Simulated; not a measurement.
System: zincblende CdS, space group F-43m, 2 atoms in the primitive cell; at the first point, cubic a = 5.757 Å, relaxed at zero pressure beforehand. The cell is squeezed uniformly and kept in this structure, whether or not it stays the stable one. Method: LDA, all-electron LAPW, no spin polarisation, no spin-orbit coupling, 11×11×11 k mesh, Fermi-Dirac smearing of 0.08 eV.

### How will the gap change from 0 GPa to 159 GPa?

The gap first widens from 0.95 eV to 1.55 eV at 84 GPa, then narrows to 1.52 eV at 159 GPa.

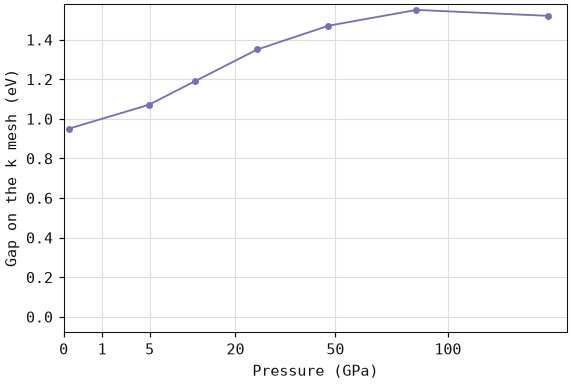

Smallest gap on the k mesh (the pressure axis goes as the square root).

| pressure | gap (eV) | V/V0 |
| --- | --- | --- |
| 0 GPa | 0.95 | 1.00 |
| 5 GPa | 1.07 | 0.94 |
| 12 GPa | 1.19 | 0.88 |
| 25 GPa | 1.35 | 0.80 |
| 47 GPa | 1.47 | 0.72 |
| 84 GPa | 1.55 | 0.64 |
| 159 GPa | 1.52 | 0.55 |

LDA, GGA and most meta-GGA functionals understate gaps. The usual form of CdS is wurtzite, though both occur. A mesh with an odd division misses points of the zone boundary, where band edges can lie.

Time and hardware: 7 timed runs behind this (inputs of 2 atoms) took 21 to 33 s of wall time each (median 26 s), on one thread of Arm Neoverse V2. Launch command: `dft run input.yaml --threads 1 --pin off --max-ram 2048MiB --backend cpu --events-out ev --progress --plain --runs-dir out`. The hosts were shared with other jobs. The program was a development build.
